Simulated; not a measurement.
WSO (slab)

Input

```
crystal:
  lattice:
    - [3.0301786295, 0.0, 0.0]
    - [-1.5150893148, 2.6242116712, 0.0]
    - [0.0, 0.0, 23.0463334484]
  atoms:
    - { symbol: W, position: [0.0, 0.0, 0.2668061796] }
    - { symbol: O, position: [0.3333333333, 0.6666666667, 0.3155888871] }
    - { symbol: S, position: [0.6666666667, 0.3333333333, 0.1952588254] }
    - { symbol: W, position: [0.0, 0.3333333333, 0.4750182623] }
    - { symbol: O, position: [0.3333333333, 1.0, 0.4262355548] }
    - { symbol: S, position: [0.6666666667, 0.6666666667, 0.5465656165] }
basis:
  ecutwfc: 420
kpoints:
  mp_grid: { grid: [12, 12, 1] }
hamiltonian:
  xc: pbe
  dispersion: d3bj
scf:
  occupations: { method: gaussian, width: 0.1 }
output:
  forces: true
  eigenvalues: true
  write_density: true
  write_potential: true
  elf: true
  volumetric_format: npy
efield:
  axis: 3
  dipole_correction: true
  ramp_width: 0.04
```

Command:

```sh
dft run input.yaml --threads 1 --pin off --max-ram 3072MiB --backend cpu --events-out ev --progress --plain --runs-dir out
```

Computed with an electronic-structure code, DFT PBE+D3(BJ), scalar-relativistic, plane waves, PAW.

Core electrons are frozen (PAW), and the valence fields are smoothed inside the atomic spheres.

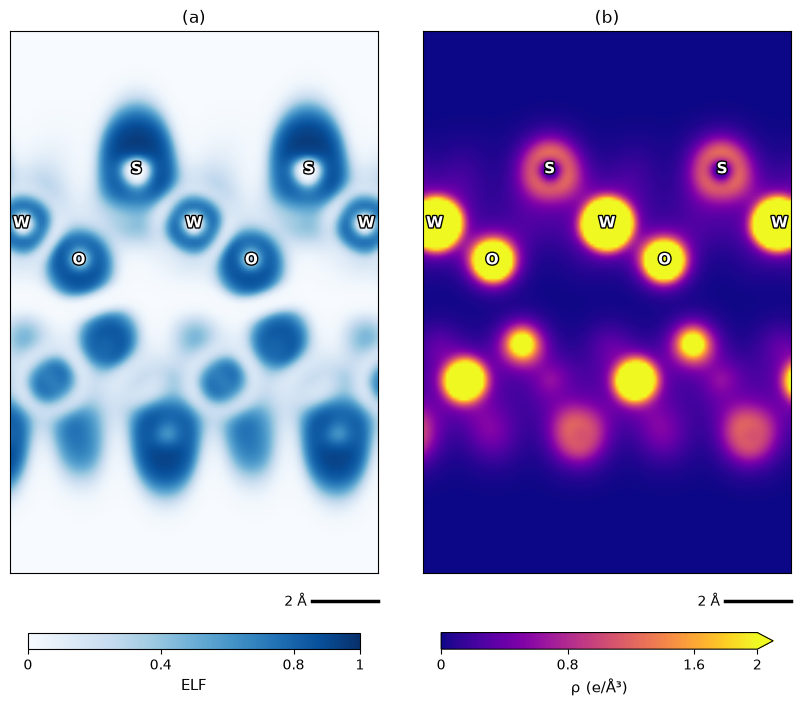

Figure 1. (a) ELF; (b) valence charge density (pseudo) on the (110) plane of the calculation cell, a cut from vacuum to vacuum.

> Describe what can be read from this map.

The plane passes through W, O and S nuclei.
Atoms just off the plane (W, 0.5 Å away, O, 0.5 Å away and S, 0.5 Å away) can leave unmarked features too.
W–O (2.08 Å): ρ at the midpoint is about 0.73 e/Å³; the ELF peaks at about 0.80 in the valence shell of O, 0.6 Å from its nucleus, and drops to about 0.20 between the two atoms.
W–S (2.40 Å): ρ at the midpoint is about 0.61 e/Å³; the ELF peaks at about 0.80 in the valence shell of S, 0.8 Å from its nucleus, and is about 0.40 at the midpoint.
The density dies away to nearly zero in the vacuum.
The features right at W lie inside the PAW spheres, where the map follows smoothed inner orbitals and isn't to be read closely.

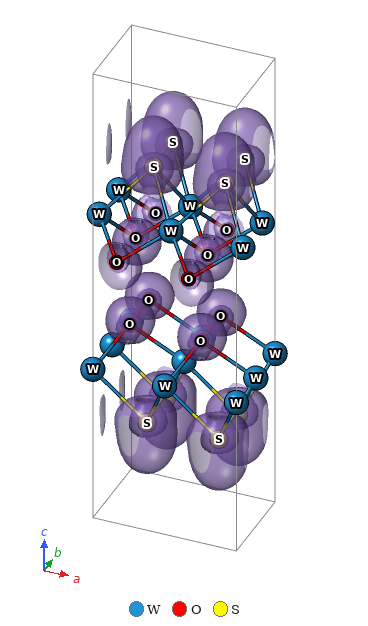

Figure 2. Isosurface of the electron localisation function at 0.75 (purple), seen slightly off an axis. Core shells and regions of very low density are left out. Sticks mark near contacts.

> Describe the localisation domains.

At this value the surface marks out two regions wrapped around O (the valence shell of each) and two regions wrapped around S (the valence shell of each), counted in one cell of 6 atoms. Counts are for one cell; the picture repeats the cell along the surface.

> Does the calculation give a band gap?

It is metallic or semimetallic at this level of theory: no gap opens.

Cost: the PBE+D3(BJ) single point behind this (6 atoms in its input) took 40 s of wall time on one thread of Arm Neoverse V2, with a peak memory of 0.59 GiB. The host was shared with other jobs. The program was a development build.
